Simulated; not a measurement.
**SnTe2 monolayer (2H): relaxing the cell for a phonon run**

Task: relax SnTe2 monolayer (2H) tightly.

Calculated with an electronic-structure code; DFT PBEsol, scalar-relativistic, plane waves, PAW.

### 1. Starting point

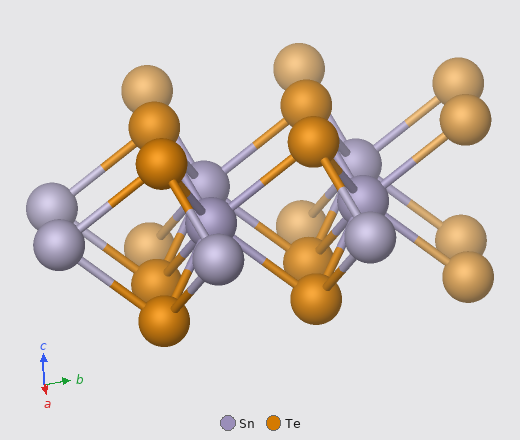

The starting structure, seen slightly off an axis (tin purple, tellurium orange). 2×2×1 cells are drawn. Some periodic images of atoms are drawn too.

The cell holds 3 atoms: 1 Sn and 2 Te. Its edges and angles: a = 4.030 Å, b = 4.030 Å, c = 20.000 Å, α = 90.0°, β = 90.0°, γ = 120.0°. Vacuum lies along c.

### 2. A coarse first look

First a cheap look: the gap decides the mesh and the occupations, the pressure tells how far the cell has to move.

The program solves this slab on a cell height of its own, 31.0 Å, in place of the one typed.

input.yaml

```yaml
crystal:
  lattice:
    - [4.03, 0.0, 0.0]
    - [-2.015, 3.49008, 0.0]
    - [0.0, 0.0, 20.0]
  atoms:
    - { symbol: Sn, position: [0.333333, 0.666667, 0.5] }
    - { symbol: Te, position: [0.666667, 0.333333, 0.59] }
    - { symbol: Te, position: [0.666667, 0.333333, 0.41] }
  periodic: [true, true, false]
kpoints:
  mp_grid: { grid: [6, 6, 1] }
hamiltonian:
  xc: pbesol
scf:
  occupations: { method: gaussian, width: 0.1 }
output:
  forces: true
  stress: true
  eigenvalues: true
```

Launch:

```
> dft run input.yaml --threads 8 --pin off --max-ram 14336MiB --backend cpu --events-out ev --progress --plain --runs-dir out
```

Numbers of over 12 decimals in the logs are rounded to 6 here.

What it wrote:

```text
[...]
k-point 0: bands = [... 19 lower, -6.0881, -6.0881, -4.9950, -4.9475, -4.9475, -2.3208, -2.3208, -1.9051, ... 1 higher]
  k-point 1: bands = [... 19 lower, -7.0328, -6.6236, -6.1426, -5.2067, -4.2777, -2.5285, -1.6833, -1.0845, ... 1 higher]
  k-point 2: bands = [... 19 lower, -8.5952, -7.3693, -5.9095, -5.6442, -5.2378, -2.9222, -1.7309, -1.1548, ... 1 higher]
  k-point 6: bands = [... 19 lower, -9.0441, -8.4851, -7.6574, -5.3105, -4.8876, -3.2909, -0.5978, 0.1262, ... 1 higher]
[key lines of the parts left out:]
SCF converged after 7 iterations
Free energy (F): -19752.134566 eV
Fermi energy:    -5.233328 eV
P = ½ c Tr σ = -0.2405 N/m
```

Elapsed: 1.2 s, on 8 threads of Arm Neoverse V2, shared host; peak memory 0.82 GiB; 7.4 s of CPU time.

This step gave:

```yaml
gap_on_the_k_mesh: 0 eV
area_per_atom: 4.688 Å²
```

The coarse mesh shows no gap.

### 3. Coarse relaxation

A rough relaxation comes first, because large forces or stress need no tight tolerances yet.

The program solves this slab on a cell height of its own, 31.0 Å, in place of the one typed.

input.yaml: that of step 2 with these lines changed.

```diff
@@ -20 +20,6 @@
   eigenvalues: true
+relax:
+  adjacent_minimum: "off"
+  f_tol: 0.05
+  max_steps: 80
+  cell: { stress_2d_tol: 0.02 }
```

What it wrote:

```text
[...]
Crystal: 3 atoms, lattice volume = 436.016 Å³
Basis set: ecut = 420 eV, 8563 PW (Γ), exchange–correlation on 54×54×432 points (8 copies of the dense FFT grid, shifted against one another)
Bands: 28, of which v1, the nominal top of the filled ones, is band 23 counted from 1 (22 counted from 0)
Symmetry: 12 space group operations
[...]
F+E_penalty+E_count = -19752.48299323 eV   max|allowed force component| = 1.091e-5 eV/Å   (the final SCF, on the basis selected at the relaxed cell)
  cell:  # Å, volume = 359.6897 Å³
    - [3.660310, 0, 0.0]
    - [-1.830155, 3.169921, 0.0]
    - [0.0, 0.0, 31.0]
  atoms:
    - { symbol: Sn, position: [0.333333, 0.666667, 0.322581] }
    - { symbol: Te, position: [0.666667, 0.333333, 0.393365] }
    - { symbol: Te, position: [0.666667, 0.333333, 0.251796] }
[key lines of the parts left out:]
SCF converged after 5 iterations
Free energy (F): -19752.482993 eV
Fermi energy:    -4.797272 eV
P = ½ c Tr σ = -0.0016 N/m
```

The job ended after 17 s (8 threads; peak memory 0.86 GiB; 2 min of CPU time).

Step by step:

```csv
step,energy less that of the first step (eV),largest force component (eV/Å),volume (Å³)
1,0.0000,0.9995,436.02
2,-0.1033,0.2924,427.88
3,-0.1470,0.0159,415.63
4,-0.2036,0.4212,390.44
5,-0.2998,0.5745,350.59
6,-0.2525,0.3814,337.44
7,-0.3412,0.0651,351.32
8,-0.3366,0.0139,370.68
9,-0.3506,0.0177,360.70
10,-0.3507,0.0068,359.97
11,-0.3508,0.0005,359.86
12*,-0.3484,0.0002,359.86
13,-0.3484,0.0000,359.69
14*,-0.3484,0.0000,359.69
```

Relaxation steps marked * repeat the geometry before them on a plane-wave basis chosen anew for their cell, so energy and pressure can jump there. Relaxation steps 6, 8 were tried and not accepted.

The run keeps the 12 symmetry operations that it works with, so distortions that break them were not tested.

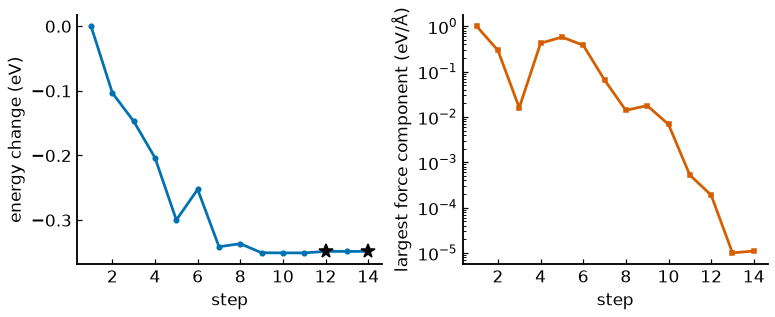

Energy and largest force along the relaxation. Stars mark steps on a basis chosen anew.

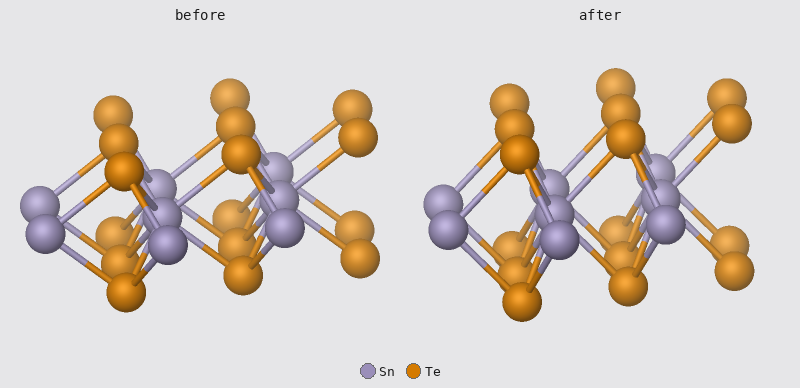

Before and after, at one scale.

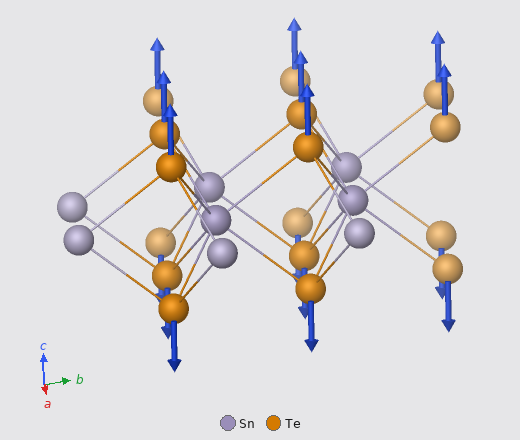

Displacements in the relaxation, exaggerated, measured against the changing cell; the longest in the cell stands for 0.39 Å. 2×2×1 cells are drawn. Some periodic images of atoms are drawn too.

```csv
cell as run,before,after,change
a (Å),4.030,3.660,-9.2 %
b (Å),4.030,3.660,-9.2 %
```

The atoms that moved most (Å, along periodic axes as changes of fractional coordinates times the final cell, across vacuum about the mean position):

```csv
atom,dx,dy,dz,length
Te2,0.000,0.000,0.394,0.394
Te3,0.000,0.000,-0.394,0.394
```

Final coordinates:

```xyz
3
Lattice="3.6603 0.0000 0.0000 -1.8302 3.1699 0.0000 0.0000 0.0000 31.0000" Properties=species:S:1:pos:R:3
Sn    0.0000    2.1133   10.0000
Te    1.8302    1.0566   12.1943
Te    1.8302    1.0566    7.8057
```

This step gave:

| Item | Value |
| --- | --- |
| area per atom | 3.868 Å² |

The relaxation ends with a largest force component of 1.1e-5 eV/Å.

### 4. Bringing the structure to rest

The cell and atoms are relaxed, since residual forces and stress would shift the frequencies.

The program solves this slab on a cell height of its own, 32.6 Å, in place of the one typed.

input.yaml

```yaml
crystal:
  lattice:
    - [3.6603095167, 0.0, 0.0]
    - [-1.8301547584, 3.1699210272, 0.0]
    - [0.0, 0.0, 31.0]
  atoms:
    - { symbol: Sn, position: [0.3333333333, 0.6666666667, 0.3225806452] }
    - { symbol: Te, position: [0.6666666667, 0.3333333333, 0.3933648451] }
    - { symbol: Te, position: [0.6666666667, 0.3333333333, 0.2517964452] }
  periodic: [true, true, false]
kpoints:
  mp_grid: { grid: [15, 15, 1] }
hamiltonian:
  xc: pbesol
scf:
  occupations: { method: gaussian, width: 0.1 }
output:
  forces: true
  stress: true
  eigenvalues: true
  write_density: true
  write_potential: true
  elf: true
  volumetric_format: npy
relax:
  adjacent_minimum: "off"
  f_tol: 0.005
  max_steps: 80
  cell: { stress_2d_tol: 0.02 }
```

What it wrote:

```text
[...]
Crystal: 3 atoms, lattice volume = 377.990 Å³
Basis set: ecut = 420 eV, 7309 PW (Γ), exchange–correlation on 50×50×450 points (8 copies of the dense FFT grid, shifted against one another)
Bands: 28, of which v1, the nominal top of the filled ones, is band 23 counted from 1 (22 counted from 0)
Symmetry: 12 space group operations
[...]
k-points: 27 of 225 (time reversal used)
[...]
SCF iter   1: F=—  HF=-19752.411021 eV  |F-HF|=—  |Δ(HF+E_count)|=         —  Δρ=1.61e-3  dr2=1.02e-2  ethr=1.77e-3  ⟨swp⟩=16.1  Hψ=5523  notcnv=0
[...]
SCF iter   9: F=-19752.407816 eV  HF=-19752.407816 eV  |F-HF|=4.77e-10  |Δ(HF+E_count)|=   5.68e-9  Δρ=6.77e-8  dr2=1.87e-11  ethr=1.00e-12  ⟨swp⟩=9.3  Hψ=5218  notcnv=0
SCF 1 converged in 9 iterations: F = -19752.407816 eV  dr2 = 1.87e-11
[...]
relax step   1: F+E_penalty+E_count = -19752.40781615 eV  Δ(F+E_penalty+E_count) = +0.000e0 eV  max|allowed force component| = 1.628e-1 eV/Å  Δτ_max = 0.0000 Å  P = +0.472 N/m  Ω = 377.990 Å³  fix = [c, alpha, beta]  reactions: c +0.000 N/m  (9 SCF iters, dr2 threshold 1.00e-7 eV, accepted)
Crystal: 3 atoms, lattice volume = 383.835 Å³
Basis set: ecut = 420 eV, 7549 PW (Γ), exchange–correlation on 50×50×450 points (8 copies of the dense FFT grid, shifted against one another)
[...]
SCF iter   6: F=-19752.423262 eV  HF=-19752.423262 eV  |F-HF|=6.99e-8  |Δ(HF+E_count)|=   5.11e-7  Δρ=2.35e-6  dr2=2.08e-8  ethr=6.52e-10  ⟨swp⟩=20.8  Hψ=8007  notcnv=0
SCF 2 converged in 6 iterations: F = -19752.423262 eV  dr2 = 2.08e-8
relax step   2: F+E_penalty+E_count = -19752.42326184 eV  Δ(F+E_penalty+E_count) = -1.545e-2 eV  max|allowed force component| = 9.248e-2 eV/Å  Δτ_max = 0.0706 Å  P = +0.680 N/m  Ω = 383.835 Å³  energy of the carried Pulay correction = -2.988e-4 eV  fix = [c, alpha, beta]  reactions: c +0.000 N/m  (6 SCF iters, dr2 threshold 3.00e-7 eV, accepted)
Crystal: 3 atoms, lattice volume = 387.694 Å³
Basis set: ecut = 420 eV, 7609 PW (Γ), exchange–correlation on 50×50×450 points (8 copies of the dense FFT grid, shifted against one another)
[...]
SCF iter   5: F=-19752.426945 eV  HF=-19752.426945 eV  |F-HF|=1.21e-8  |Δ(HF+E_count)|=   2.13e-7  Δρ=1.02e-6  dr2=3.49e-9  ethr=2.04e-10  ⟨swp⟩=11.4  Hψ=6224  notcnv=0
SCF 3 converged in 5 iterations: F = -19752.426945 eV  dr2 = 3.49e-9
[...]
relax step   3: F+E_penalty+E_count = -19752.42694496 eV  Δ(F+E_penalty+E_count) = -3.683e-3 eV  max|allowed force component| = 6.312e-3 eV/Å  Δτ_max = 0.0075 Å  P = +0.174 N/m  Ω = 387.694 Å³  energy of the carried Pulay correction = -4.934e-4 eV  fix = [c, alpha, beta]  reactions: c +0.000 N/m  (5 SCF iters, dr2 threshold 3.00e-7 eV, accepted)
[...]
relax step   4: F+E_penalty+E_count = -19752.42713529 eV  Δ(F+E_penalty+E_count) = -1.903e-4 eV  max|allowed force component| = 5.999e-3 eV/Å  Δτ_max = 0.0040 Å  P = -0.003 N/m  Ω = 389.859 Å³  energy of the carried Pulay correction = -6.015e-4 eV  fix = [c, alpha, beta]  reactions: c -0.000 N/m  (5 SCF iters, dr2 threshold 3.67e-8 eV, accepted)
[...]
relax step   5: F+E_penalty+E_count = -19752.42715392 eV  Δ(F+E_penalty+E_count) = -1.863e-5 eV  max|allowed force component| = 1.366e-3 eV/Å  Δτ_max = 0.0017 Å  P = -0.003 N/m  Ω = 389.667 Å³  energy of the carried Pulay correction = -5.920e-4 eV  fix = [c, alpha, beta]  reactions: c -0.000 N/m  (5 SCF iters, dr2 threshold 2.25e-9 eV, accepted)
[...]
SCF iter   7: F=-19752.427771 eV  HF=-19752.427771 eV  |F-HF|=5.82e-11  |Δ(HF+E_count)|=   6.31e-9  Δρ=2.27e-8  dr2=1.65e-12  ethr=1.00e-12  ⟨swp⟩=14.1  Hψ=4952  notcnv=0
SCF 6 converged in 7 iterations: F = -19752.427771 eV  dr2 = 1.65e-12
relax step   6: F+E_penalty+E_count = -19752.42777105 eV  Δ(F+E_penalty+E_count) = -6.171e-4 eV  max|allowed force component| = 1.569e-3 eV/Å  Δτ_max = 0.0000 Å  P = -0.003 N/m  Ω = 389.667 Å³  fix = [c, alpha, beta]  reactions: c -0.000 N/m  stress off target by 2.80e-3 N/m on what of the cell is left free  SCF on the basis re-selected at this cell (its energy is not comparable with the rows above)  (7 SCF iters)
basis re-selected at this cell: Δ(F+E_penalty+E_count) = -6.171e-4 eV, ΔP = +0.001 N/m vs the last step (what re-selecting the basis moved, of the pressure what is left beyond the Pulay correction that the steps carried, after the strain that the cell walked since its last selection, with what the two solves' SCF thresholds leave and, on support functions, any second-order correction that the steps lacked; it is no m [...]
SCF converged after 7 iterations
Free energy (F): -19752.427771 eV
[...]
Internal energy: -19752.418379 eV  (E = F + TS)
E sigma→0 (E₀):  -19752.423075 eV
Entropy (-TS):   -0.009392 eV (-3.131 meV/atom)
Fermi energy:    -4.952302 eV
[...]
--- Forces (eV/Å), atoms counted from 1 ---
  atom   1  Sn     0.00000000     0.00000000    -0.00000000
  atom   2  Te     0.00000000    -0.00000000    -0.00156864
  atom   3  Te     0.00000000    -0.00000000     0.00156864
  max |Σ_I F_I| component: 1.80e-16 eV/Å
--- 2D stress c σ (N/m, compression-positive) ---
       -0.002798       0.000000       0.000000
        0.000000      -0.002798       0.000000
        0.000000       0.000000       0.000000
  P = ½ c Tr σ = -0.0028 N/m
--- Band table (eV; the first three rows and the last of 27) ---
  k-point 0: bands = [... 19 lower, -4.3240, -4.1539, -4.1539, -3.6565, -3.6565, -0.8873 (-0.8877°), -0.5615, -0.5615, ... 1 higher]
  k-point 1: bands = [... 19 lower, -4.9484, -4.2879, -4.0957, -3.9028, -3.7344, -0.9295 (-0.9295°), -0.7316 (-0.7322°), -0.4867, ... 1 higher]
  k-point 2: bands = [... 19 lower, -5.9503, -5.0424, -4.6189, -3.9407, -3.8027, -1.6256 (-1.6256°), -0.4682 (-0.4691°), -0.3671, ... 1 higher]
  k-point 26: bands = [... 19 lower, -8.8041, -8.0835, -7.7357, -5.6425, -5.5832, -4.1791, -1.1995, -0.5977, ... 1 higher]
  ° read free of the cell's end (the report's vacuum.weakly_bound_levels)
--- Relaxed structure (5 steps of the walk, 5 accepted, 1 SCFs on fresh bases) ---
[...]
cell:  # Å, volume = 389.6673 Å³
    - [3.716418, 2.931000394523495e-11, 0.0]
    - [-1.858209, 3.218512, 0.0]
    - [0.0, 0.0, 32.5772407938]
  atoms:
    - { symbol: Sn, position: [0.333333, 0.666667, 0.306963] }
    - { symbol: Te, position: [0.666667, 0.333333, 0.372313] }
    - { symbol: Te, position: [0.666667, 0.333333, 0.241613] }
```

Run time: 25 s. Hardware: 8 threads; peak memory 1 GiB; 3.2 min of CPU time.

[end of part 1 of 2]

[Logs are printed without paths, hosts, clocks, repeated set-up lines and the standing remarks that a program may print on its own settings, such as how far it seeks lower states.]

[Hosts, paths, dates, database ids (printed as entryN), source tags and the programs' standing remarks are cut or masked in the printed files.]
